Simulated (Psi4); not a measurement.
Single-point calculation, with input and output: SiH$_{2}$Cl$_{2}$

System: SiH$_{2}$Cl$_{2}$, SMILES Cl[SiH2]Cl.
Method: BB1K/aug-cc-pV(T+d)Z, RKS (Psi4 1.11).

The run did not end well. The geometry comes from this level: PBE0-D4/def2-TZVP (4 decimals).

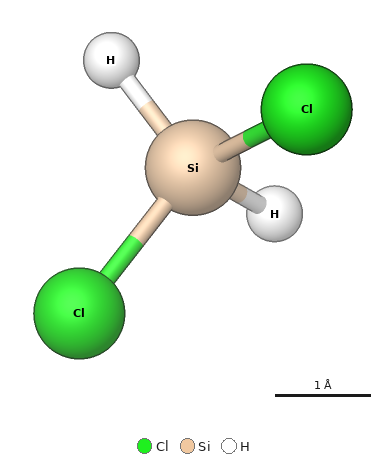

Fig. 1: The input geometry (ball-and-stick view, seen at an oblique angle). Bond lengths as drawn: Cl–Si 2.04 Å and H–Si 1.48 Å.

### Input file (run.py)
```python
import numpy as np
from ase.calculators.psi4 import Psi4
from ase.io import read

mol = read('cl2h2si.sdf')
calc = Psi4(atoms=mol, method='bb1k', basis='aug-cc-pV(T+d)Z', memory='1600MB', num_threads=1, charge=0, multiplicity=1, label='psi4-calc', reference='rks')
calc.psi4.set_options({'soscf': True})
mol.calc = calc

print(f'energy: {mol.get_potential_energy():.6f} eV')
```

### File cl2h2si.sdf
```

     RDKit          3D

  5  4  0  0  0  0  0  0  0  0999 V2000
   -1.0361   -0.3934    1.6093 Cl  0  0  0  0  0  0  0  0  0  0  0  0
    0.1368   -0.0717   -0.0289 Si  0  0  0  0  0  4  0  0  0  0  0  0
   -0.7992    1.1968   -1.3240 Cl  0  0  0  0  0  0  0  0  0  0  0  0
    0.3520   -1.3622   -0.7112 H   0  0  0  0  0  0  0  0  0  0  0  0
    1.3965    0.5566    0.4134 H   0  0  0  0  0  0  0  0  0  0  0  0
  2  1  1  0
  3  2  1  0
  4  2  1  0
  5  2  1  0
M  END
$$$$
```

Launch command:
```bash
python run.py
```

### What the program printed
```
=> Loading Basis Set <=

    Name: AUG-CC-PV(T+D)Z
    Role: ORBITAL
    Keyword: BASIS

         ---------------------------------------------------------
                                   SCF
                              RKS Reference
                        1 Threads,   1525 MiB Core
         ---------------------------------------------------------

  ==> Geometry <==

    Molecular point group: c1
    Full point group: C1

    Geometry (in Angstrom), charge = 0, multiplicity = 1:

       Center              X                  Y                   Z               Mass
    ------------   -----------------  -----------------  -----------------  -----------------
         CL          -0.449802147562    -0.646337610799     1.520558629271    34.968852682000
         SI           0.723097852438    -0.324637610799    -0.117641370729    27.976926534650
         CL          -0.212902147562     0.943862389201    -1.412741370729    34.968852682000
         H            0.938297852438    -1.615137610799    -0.799941370729     1.007825032230
         H            1.982797852438     0.303662389201     0.324658629271     1.007825032230

  Running in c1 symmetry.

  Rotational constants: A =      0.47199  B =      0.08485  C =      0.07384 [cm^-1]
  Rotational constants: A =  14149.76769  B =   2543.71561  C =   2213.57312 [MHz]
  Nuclear repulsion =  191.963420987880852

  Charge       = 0
  Multiplicity = 1
  Electrons    = 50
  Nalpha       = 25
  Nbeta        = 25

  ==> Algorithm <==

  SCF Algorithm Type is DF.
  DIIS enabled.
  MOM disabled.
  Fractional occupation disabled.
  Guess Type is SAD.
  Energy threshold   = 1.00e-06
  Density threshold  = 1.00e-06
  Integral threshold = 1.00e-12

  ==> Primary Basis <==

  Basis Set: AUG-CC-PV(T+D)Z
    Blend: AUG-CC-PV(T+D)Z
    Number of shells: 69
    Number of basis functions: 211
    Number of Cartesian functions: 245
    Spherical Harmonics?: true
    Max angular momentum: 3

  ==> DFT Potential <==

   => LibXC <=

    Version 7.1.2

   => Composite Functional: BB1K <=

    BB1K Hyb-GGA Exchange-Correlation Functional

    Deriv               =              1
    GGA                 =           TRUE
    Meta                =           TRUE

    Exchange Hybrid     =           TRUE
    MP2 Hybrid          =          FALSE

   => Exchange Functionals <=

    0.5800         Becke 88

   => Exact (HF) Exchange <=

    0.4200               HF

   => Correlation Functionals <=

    1.0000   Becke correlation 95

   => LibXC Density Thresholds  <==

    XC_HYB_MGGA_XC_BB1K:  1.00E-14

   => Molecular Quadrature <=

    Radial Scheme          =       TREUTLER
    Pruning Scheme         =           NONE
    Nuclear Scheme         =       TREUTLER

    Blocking Scheme        =         OCTREE
    BS radius alpha        =              1
    Pruning alpha          =              1
    Radial Points          =             75
    Spherical Points       =            302
    Total Points           =         110160
    Total Blocks           =            890
    Max Points             =            256
    Max Functions          =            211
    Weights Tolerance      =       1.00E-15

   => Loading Basis Set <=

    Name: (AUG-CC-PV(T+D)Z AUX)
    Role: JKFIT
    Keyword: DF_BASIS_SCF

  ==> Integral Setup <==

  DFHelper Memory: AOs need 0.186 GiB; user supplied 0.186 GiB.
  SCF_SUBTYPE=INCORE selected. In-core MEM_DF algorithm will be used.
  Using in-core AOs.

  ==> MemDFJK: Density-Fitted J/K Matrices <==

    J tasked:                   Yes
    K tasked:                   Yes
    wK tasked:                   No
    Memory [MiB]:               190
    Algorithm:                 Core
    Schwarz Cutoff:           1E-12
    Mask sparsity (%):       0.4897
    Fitting Condition:        1E-10

   => Auxiliary Basis Set <=

  Basis Set: (AUG-CC-PV(T+D)Z AUX)
    Blend: AUG-CC-PVTZ-JKFIT
    Number of shells: 154
    Number of basis functions: 530
    Number of Cartesian functions: 650
    Spherical Harmonics?: true
    Max angular momentum: 4

  Cached 50.0% of DFT collocation blocks in 0.732 [GiB].

  Minimum eigenvalue in the overlap matrix is 7.5228622053E-05.
  Reciprocal condition number of the overlap matrix is 8.5840690295E-06.
    Using symmetric orthogonalization.

  ==> Pre-Iterations <==

  SCF Guess: Superposition of Atomic Densities via on-the-fly atomic UHF (no occupation information).

   -------------------------
    Irrep   Nso     Nmo
   -------------------------
     A        211     211
   -------------------------
    Total     211     211
   -------------------------

  ==> Iterations <==

                           Total Energy        Delta E     RMS |[F,P]|

   @DF-RKS iter SAD: -1211.18049379882177   -1.21118e+03   0.00000e+00
   @DF-RKS iter   1: -1211.35962228311200   -1.79128e-01   1.49172e-03 DIIS/ADIIS
   @DF-RKS iter   2: -1211.38214544583866   -2.25232e-02   8.48422e-04 DIIS/ADIIS
```

### Standard output
```
Traceback (most recent call last):
  [frames left out]
RuntimeError:
Fatal Error: Vx: RKS does not support rotated V builds for MGGA's
```

### What the run reported

```json
{"quantity": "outcome", "value": "ended with an error"}
{"quantity": "hardware", "value": "1 thread of Intel Xeon (Granite Rapids), 64 GiB of memory available, shared host"}
{"quantity": "wall time", "value": "9.6 s"}
{"quantity": "peak memory", "value": "1.3 GiB"}
```

### What went wrong

Settings chosen away from the usual ones: soscf set to true. The run ended with an error: “Fatal Error: Vx: RKS does not support rotated V builds for MGGA's”
